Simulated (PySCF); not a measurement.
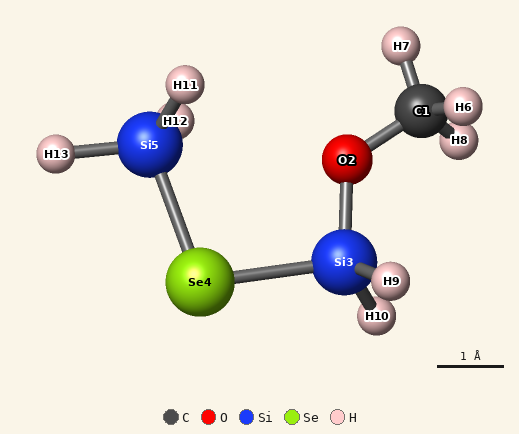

The structure (ball-and-stick view, seen at a tilt; atoms are numbered from 1 in the order of the input). Bond lengths as drawn: C–H 1.09 Å, C–O 1.39 Å, H–Si 1.46 Å, O–Si 1.62 Å and Se–Si 2.25 to 2.30 Å.

**Run report: CH₈OSeSi₂, excited-state calculation**

CH₈OSeSi₂, computed with TDA wB97X-D/6-311G**, vertical, gas phase, core orbitals frozen in the response (PySCF 2.14.0).

The geometry comes from this level: GFN2-xTB. It belongs to a series of runs on one base structure; here: wB97X-D/6-311G**; 25 states, TDA.

### The input
```
{"job": {"kind": "uv", "xc": "wB97X-D", "basis": "6-311G**", "nstates": 25, "ntriplets": 2, "tda": true}, "charge": 0, "multiplicity": 1}
C     -1.845758     0.702035     0.283271
O     -0.649492     0.161699    -0.188431
Si    -0.461566    -0.732351    -1.527800
Se     1.756005    -1.130704    -1.464712
Si     2.323905    -0.038675     0.473340
H     -2.229363     1.451424    -0.412240
H     -1.645643     1.170984     1.246700
H     -2.601228    -0.076029     0.409156
H     -0.813224     0.009984    -2.734659
H     -1.210115    -1.983630    -1.449235
H      2.037696     1.382282     0.316362
H      1.580279    -0.624129     1.582341
H      3.754116    -0.292405     0.586931
```

The first line tells a small driver script what to run in PySCF; the rest is the geometry in Å.

Hardware: 1 CPU thread, shared host.

Command:
```bash
OMP_NUM_THREADS=1 python <driver script> task.json out
```

### Log
```
coarse grid: 50296 points
cycle   1  E = -3098.6528992569  dE = -2.472e+00  |g| = 1.795e+00  |ddm| = 2.763e+00
cycle   2  E = -3098.6427731299  dE =  1.013e-02  |g| = 9.816e-01  |ddm| = 1.015e+00
cycle   3  E = -3098.7341915063  dE = -9.142e-02  |g| = 4.648e-01  |ddm| = 7.612e-01
cycle   4  E = -3098.7660376370  dE = -3.185e-02  |g| = 5.571e-02  |ddm| = 2.627e-01
cycle   5  E = -3098.7663675754  dE = -3.299e-04  |g| = 1.085e-02  |ddm| = 3.586e-02
cycle   6  E = -3098.7663873625  dE = -1.979e-05  |g| = 3.449e-03  |ddm| = 1.147e-02
cycle   7  E = -3098.7663896630  dE = -2.301e-06  |g| = 7.958e-04  |ddm| = 3.762e-03
final grid: 102320 points
cycle   8  E = -3098.7664492637  dE = -1.815e-06  |g| = 1.089e-03  |ddm| = 3.315e-03
cycle   9  E = -3098.7664493700  dE = -1.063e-07  |g| = 1.006e-03  |ddm| = 1.269e-03
cycle  10  E = -3098.7664494586  dE = -8.863e-08  |g| = 1.062e-04  |ddm| = 5.342e-04
cycle  11  E = -3098.7664494624  dE = -3.766e-09  |g| = 5.333e-05  |ddm| = 1.596e-04
cycle  12  E = -3098.7664494633  dE = -9.286e-10  |g| = 2.100e-05  |ddm| = 7.785e-05
```

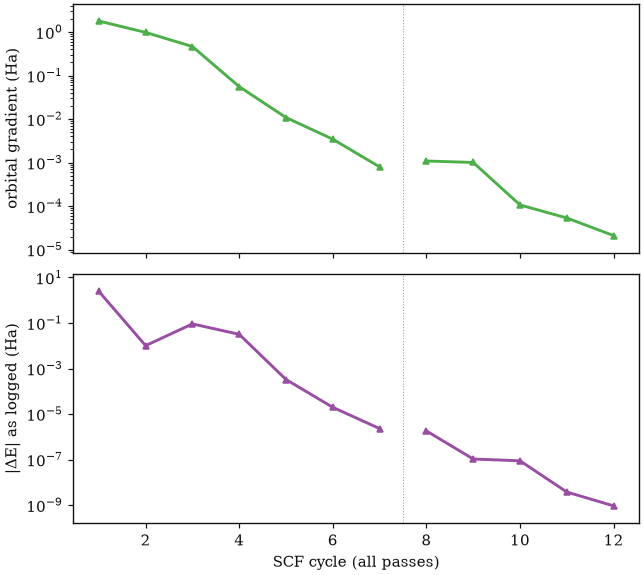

Convergence of the self-consistent field: orbital gradient and size of the energy change against the SCF cycle. The dotted line marks the change from a coarse to the final integration grid. The first 7 cycles use a coarse grid, the final grid takes over at cycle 8, and the field converges after 12 cycles in all.

```
converged SCF energy = -3098.7664494633

Static polarisability (au): isotropic 85.605, principal 68.856 86.446 101.513

Singlet excitations
state   eV       nm        f      main configurations
  1   5.1800    239.4   0.00864   H->L 0.96
  2   5.9370    208.8   0.00201   H->L+1 0.88
  3   6.5362    189.7   0.00805   H->L+2 0.93
  4   6.7634    183.3   0.05226   H-1->L 0.91
  5   7.0974    174.7   0.00194   H-2->L 0.82, H-2->L+2 0.09
  6   7.2580    170.8   0.01188   H->L+3 0.76, H-1->L+1 0.12
  7   7.6803    161.4   0.02343   H-3->L 0.50, H-1->L+1 0.35
  8   7.8539    157.9   0.00104   H->L+5 0.82
  9   7.8686    157.6   0.00825   H->L+4 0.62, H->L+6 0.23
 10   7.9599    155.8   0.13281   H-4->L 0.33, H-1->L+2 0.20, H-1->L+1 0.19
 11   8.1460    152.2   0.00209   H-2->L+1 0.61, H-2->L+2 0.24
 12   8.1870    151.4   0.19109   H-1->L+2 0.61, H-3->L 0.17
 13   8.4209    147.2   0.00110   H->L+7 0.48, H->L+6 0.31
 14   8.5655    144.7   0.44090   H-4->L 0.46, H-1->L+1 0.14, H-3->L+1 0.13
 15   8.6387    143.5   0.00207   H-1->L+3 0.33, H-2->L+2 0.24, H-5->L 0.15
 16   8.6500    143.3   0.14979   H->L+8 0.40, H-3->L+1 0.27, H->L+10 0.11
 17   8.7070    142.4   0.00734   H-1->L+3 0.51, H-2->L+2 0.23, H-2->L+1 0.13
 18   8.9118    139.1   0.00069   H-5->L 0.60, H-1->L+3 0.09
 19   8.9527    138.5   0.13869   H-6->L 0.22, H-3->L+2 0.15, H-4->L+2 0.13
 20   9.0359    137.2   0.18298   H-3->L+2 0.46, H-6->L 0.19, H-4->L+2 0.11
 21   9.0809    136.5   0.00812   H-7->L 0.29, H->L+6 0.18, H->L+7 0.15
 22   9.2052    134.7   0.01901   H-1->L+4 0.34, H-4->L+1 0.17, H-3->L+1 0.09
 23   9.2342    134.3   0.00114   H-7->L 0.30, H->L+7 0.20, H->L+6 0.11
 24   9.2860    133.5   0.13178   H-4->L+1 0.37, H-4->L+2 0.26, H-3->L+2 0.16
 25   9.4384    131.4   0.09496   H-1->L+5 0.71

Triplet excitations (Tamm-Dancoff, eV): 4.8481 5.6131
```

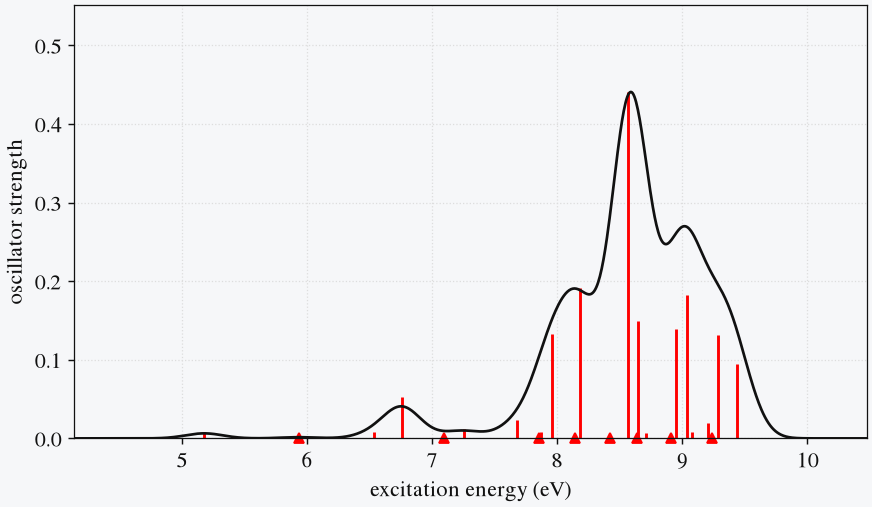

Computed excitations as sticks (degenerate states added up, dark ones marked on the axis), with a Gaussian envelope of 0.35 eV full width at half maximum, scaled to the tallest. Of the 25 states the lowest lies at 5.18 eV (f = 0.009); the strongest line is at 8.57 eV, or 145 nm (f = 0.441).

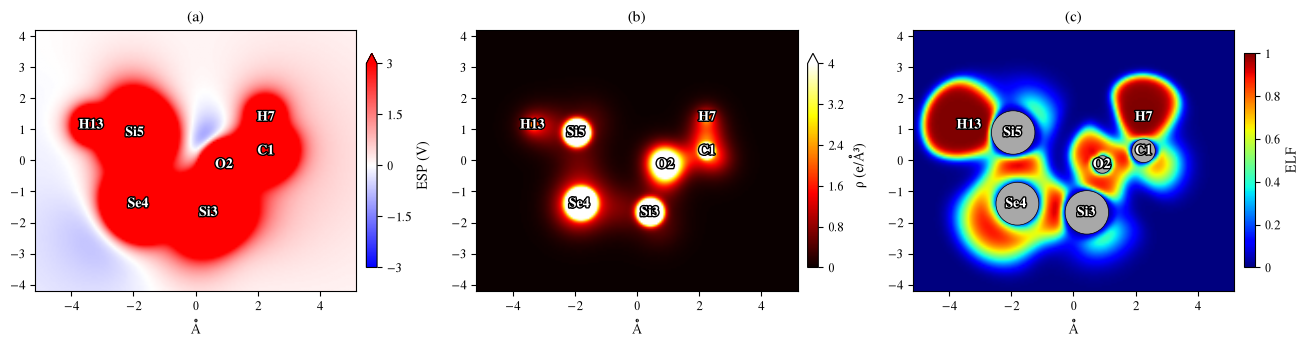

(a) molecular electrostatic potential; (b) total electron density; (c) electron localisation function on the plane of atoms Si3, Se4 and Si5. Grey discs, where drawn, cover atomic cores. The section cuts through C, O, Si, Se and H sites. C–O (1.39 Å): ρ is about 2.1 e/Å³ halfway, with its minimum of 1.7 e/Å³ about 0.5 Å from C; the ELF peaks at about 0.90 between the atoms, which marks a shared but strongly polarised pair. C–H (1.09 Å): ρ at the midpoint is about 2 e/Å³; the ELF climbs to about 1 towards the hydrogen, as it does in any bond to H; a covalent bond by its length. Si–Se (2.30 Å): ρ at the midpoint is about 0.68 e/Å³, with its minimum of 0.58 e/Å³ about 0.8 Å from Si; the ELF peaks at about 0.90 between the atoms (a shared electron pair).

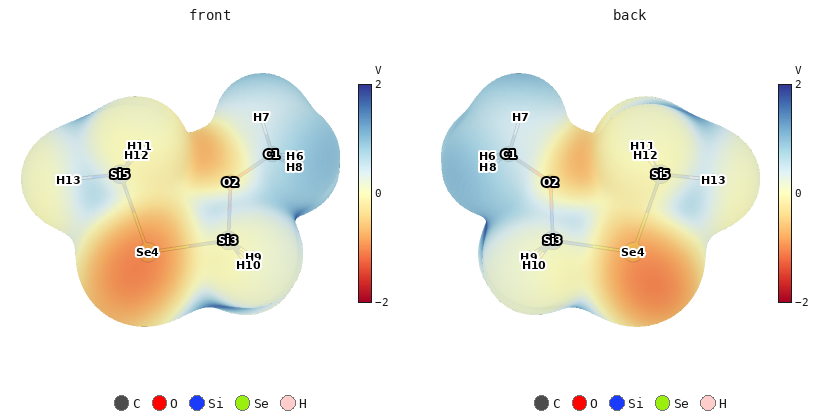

The molecular electrostatic potential painted on the density surface at 0.002 e/bohr³, seen face on and from behind; red is negative and blue positive. Its dipole moment is 2.84 D.

### Key numbers

- outcome: converged
- total energy: −3098.766449 hartree
- HOMO: −8.45 eV
- LUMO: 1.23 eV
- dipole moment: 2.84 D
- mean polarisability: 85.61 a.u.
- lowest singlet excitation: 5.18 eV
- wall time: 35 s
- peak memory: 0.9 GiB

### Remarks

Settings chosen away from the usual ones: wB97X-D/6-311G**; 25 states, TDA. Spin–orbit coupling is left out, which matters for the heavy atoms.

Hardware: one thread of Arm Neoverse V2. The machine was shared with other jobs.
